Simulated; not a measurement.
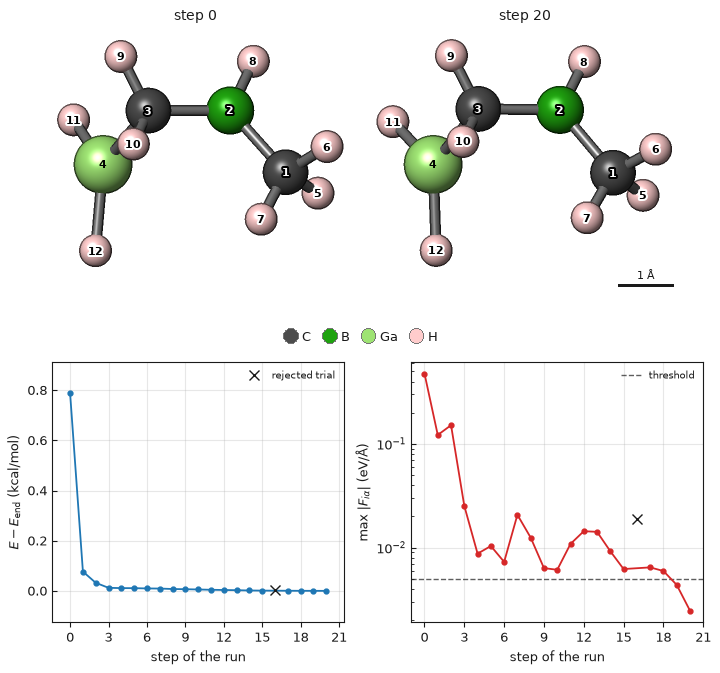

First and last geometry of a relaxation of C₂H₈BGa, with the history of the run. A ball-and-stick model, seen at a tilt.

The start comes from PBE-D4/def2-SVP.

Theory: RKS PBE0-D4/def2-TZVP.

The input:
```yaml
crystal:
  periodic: [false, false, false]
  atoms:
    - {symbol: C, position_ang: [-1.305136, 1.184766, 0.279441]}
    - {symbol: B, position_ang: [-0.705315, -0.253667, 0.504569]}
    - {symbol: C, position_ang: [0.795493, -0.531772, 0.706283]}
    - {symbol: Ga, position_ang: [1.433927, -0.834632, -1.174441]}
    - {symbol: H, position_ang: [-1.983158, 1.219210, -0.601146]}
    - {symbol: H, position_ang: [-1.968738, 1.409771, 1.146615]}
    - {symbol: H, position_ang: [-0.563788, 2.005502, 0.200859]}
    - {symbol: H, position_ang: [-1.476351, -1.206404, 0.462103]}
    - {symbol: H, position_ang: [1.045396, -1.481061, 1.221521]}
    - {symbol: H, position_ang: [1.402251, 0.328809, 1.057615]}
    - {symbol: H, position_ang: [1.465272, -2.303742, -1.756244]}
    - {symbol: H, position_ang: [1.937347, 0.408218, -2.013176]}
basis:
  gaussian: {orbitals: def2-TZVP}
hamiltonian: {xc: pbe0, dispersion: d4}
relax: {f_tol: 0.005, max_steps: 150}
```

Launched with:
```bash
dft run in.yaml --threads 4 --pin off --events-out ev --progress --plain --max-ram 10444MiB
```

Read the history and describe the run.

It converged. After 19 accepted moves (20 points after the start) the energy has fallen by 0.79 kcal/mol. The largest force component goes from 0.48 to 0.0025 eV/Å. The line search rejected the trial step at point 16 of the run, counted from 0. The largest move after the best rigid fit is that of H12, 0.23 Å. Largest moves by element: H 0.23 Å, C 0.05 Å, Ga 0.02 Å, B 0.02 Å. Some distances before and after: B2–H8 1.226 → 1.206 Å, C1–H7 1.109 → 1.093 Å, C1–H5 1.112 → 1.096 Å, B2–C3 1.540 → 1.527 Å. The run took 67 s on 4 threads of Arm Neoverse V1 (shared host).
